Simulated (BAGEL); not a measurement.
# HF/cc-pVDZ (density fitting with qzvpp-jkfit) run of GaHBrF (SMILES [F][GaH][Br])

Aim: the vertical ionisation energy of GaHBrF at HF/cc-pVDZ (density fitting with qzvpp-jkfit), from 2 runs. 

The calculation is run with BAGEL 1.2.2.

5 further runs of the same task are left out: 3 that didn't finish, 2 set aside as unsound or not needed.

## Step 1: The molecule

GaHBrF has 4 atoms, charge 0, and is taken as a singlet. SMILES: `[F][GaH][Br]`. Geometry: relaxed at PBE0-D4/def2-TZVP.

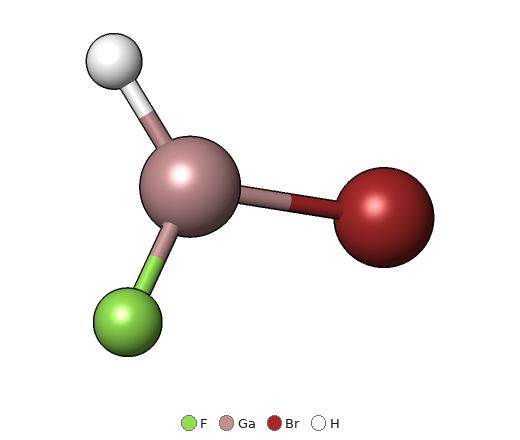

Viewed from a chosen angle; fluorine green, gallium pink, bromine red, hydrogen white.

## Step 2: A single-point energy at HF/cc-pVDZ (density fitting with qzvpp-jkfit)

input.json

```json
{ "bagel" : [

{
  "title" : "molecule",
  "basis" : "cc-pvdz.json",
  "df_basis" : "qzvpp-jkfit",
  "angstrom" : "true",
  "geometry" : [
    { "atom" : "F", "xyz" : [   -1.669900,   -0.445200,    0.074400 ] },
    { "atom" : "Ga", "xyz" : [   -0.035400,    0.145800,   -0.083200 ] },
    { "atom" : "Br", "xyz" : [    1.531000,   -1.293300,    0.695900 ] },
    { "atom" : "H", "xyz" : [    0.229800,    1.532300,   -0.707300 ] }
  ]
},
{ "title" : "hf" },
{ "title" : "print", "file" : "orbitals.molden", "orbitals" : "true" }

]}
```

The basis set cc-pVDZ is read from a file made from the Basis Set Exchange's data (not shown).

On the command line:

```bash
BAGEL_NUM_THREADS=1 BAGEL input.json > input.out
```

The program printed:

```text
* using 1 threads per process

  ===============================================================
  ===============================================================

  *** Geometry ***

  { "atom" : "F", "xyz" : [     -3.155654,     -0.841306,      0.140596 ] },
  { "atom" : "Ga", "xyz" : [     -0.066896,      0.275522,     -0.157225 ] },
  { "atom" : "Br", "xyz" : [      2.893171,     -2.443983,      1.315060 ] },
  { "atom" : "H", "xyz" : [      0.434259,      2.895627,     -1.336603 ] },

  Number of auxiliary basis functions:      627

  Since a DF basis is specified, we compute 2- and 3-index integrals:
    o Being stored without compression. Storage requirement is 0.027 GB

  Number of basis functions:       73
  Number of electrons      :       76

    * METHOD: MOLECULE                             0.42

  *** RHF ***

  === Nuclear Repulsion ===
   405.2563266145

      * DIIS with orbital gradients will be used.

  === RHF iteration (cc-pvdz.json) ===
      0      -4595.56726212          0.01375013           0.16
      1      -4595.65418738          0.01044760           0.16
      2      -4595.72505870          0.00083796           0.16
      3      -4595.72583196          0.00022490           0.16
      4      -4595.72588235          0.00005198           0.16
      5      -4595.72588585          0.00001579           0.13
      6      -4595.72588622          0.00000455           0.12
      7      -4595.72588625          0.00000121           0.16
      8      -4595.72588625          0.00000060           0.16
      9      -4595.72588625          0.00000014           0.15
     10      -4595.72588625          0.00000004           0.11
     11      -4595.72588625          0.00000002           0.11
     12      -4595.72588625          0.00000000           0.15
    * SCF iteration converged.

    * Permanent dipole moment:
           (   -0.456952,    -0.731144,     0.306559) a.u.

    * METHOD: HF                                   2.16

    * METHOD: PRINT                                0.01

  ===============================================================
```

Wall time 2.8 s (1 thread of Arm Neoverse V2, shared host); peak memory 0.14 GiB.

## Step 3: The doublet cation, same level

input.json

```json
{ "bagel": [

{
  "title": "molecule",
  "basis": "cc-pvdz.json",
  "df_basis": "qzvpp-jkfit",
  "angstrom": "true",
  "geometry": [
    { "atom": "F", "xyz": [      -1.669900,      -0.445200,       0.074400 ] },
    { "atom": "Ga", "xyz": [      -0.035400,       0.145800,      -0.083200 ] },
    { "atom": "Br", "xyz": [       1.531000,      -1.293300,       0.695900 ] },
    { "atom": "H", "xyz": [       0.229800,       1.532300,      -0.707300 ] }
  ]
},

{ "title": "uhf", "charge": 1, "nopen": 1 },

{ "title": "print", "file": "orbitals.molden", "orbitals": "true" }

]}
```

The basis set cc-pVDZ is read from a file made from the Basis Set Exchange's data (not shown).

On the command line:

```bash
BAGEL_NUM_THREADS=1 BAGEL input.json > input.out
```

The program printed:

```text
* using 1 threads per process

  ===============================================================
  ===============================================================

  *** Geometry ***

  { "atom" : "F", "xyz" : [     -3.155654,     -0.841306,      0.140596 ] },
  { "atom" : "Ga", "xyz" : [     -0.066896,      0.275522,     -0.157225 ] },
  { "atom" : "Br", "xyz" : [      2.893171,     -2.443983,      1.315060 ] },
  { "atom" : "H", "xyz" : [      0.434259,      2.895627,     -1.336603 ] },

  Number of auxiliary basis functions:      627

  Since a DF basis is specified, we compute 2- and 3-index integrals:
    o Being stored without compression. Storage requirement is 0.027 GB

  Number of basis functions:       73
  Number of electrons      :       76

    * METHOD: MOLECULE                             0.34

  *** Open-shell HF ***

  === Nuclear Repulsion ===
   405.2563266145

      * DIIS with orbital gradients will be used.

  === UHF iteration (cc-pvdz.json) ===
      0      -4595.13056726          0.02903674           0.22
      1      -4595.22805967          0.02429411           0.21
      2      -4595.28139380          0.01589993           0.21
      3      -4595.33005412          0.00193010           0.21
      4      -4595.33375921          0.00135244           0.21
      5      -4595.33663607          0.00103139           0.21
      6      -4595.33906757          0.00072858           0.21
      7      -4595.34073241          0.00039482           0.22
      8      -4595.34120856          0.00013428           0.21
      9      -4595.34123060          0.00007767           0.21
     10      -4595.34123569          0.00002528           0.22
     11      -4595.34123806          0.00000809           0.21
     12      -4595.34123890          0.00000297           0.21
     13      -4595.34123917          0.00000172           0.22
     14      -4595.34123928          0.00000140           0.21
     15      -4595.34123935          0.00000109           0.21
     16      -4595.34123937          0.00000092           0.21
     17      -4595.34123938          0.00000073           0.21
     18      -4595.34123940          0.00000032           0.21
     19      -4595.34123940          0.00000011           0.21
     20      -4595.34123940          0.00000006           0.21
     21      -4595.34123940          0.00000004           0.21
     22      -4595.34123940          0.00000002           0.21
     23      -4595.34123940          0.00000002           0.21
     24      -4595.34123940          0.00000001           0.21
    * SCF iteration converged.

    * S^2 (UHF) is 0.7569

    * Permanent dipole moment:
           (   -1.657582,    -0.097190,    -0.073048) a.u.

    * METHOD: UHF                                  5.60

    * METHOD: PRINT                                0.01

  ===============================================================
```

It took 6.3 s on 1 thread of Arm Neoverse V2, shared host; peak memory 0.14 GiB.

## Step 4: What came out

At HF/cc-pVDZ (density fitting with qzvpp-jkfit):

```
                                          quantity           value
                      singlet GaHBrF: total energy  -4595.72589 Eh
                     singlet GaHBrF: dipole moment          2.33 D
                       singlet GaHBrF: HOMO energy       -11.72 eV
                       singlet GaHBrF: LUMO energy         1.23 eV
                     singlet GaHBrF: HOMO–LUMO gap        12.95 eV
                      doublet cation: total energy  -4595.34124 Eh
                              doublet cation: ⟨S²⟩           0.757
vertical ionisation energy (to the doublet cation)       10.467 eV
```

What this shows: The vertical ionisation energy comes to 10.47 eV (241 kcal/mol). The negative HOMO energy of the first species, 11.72 eV, lies 1.25 eV above that difference.
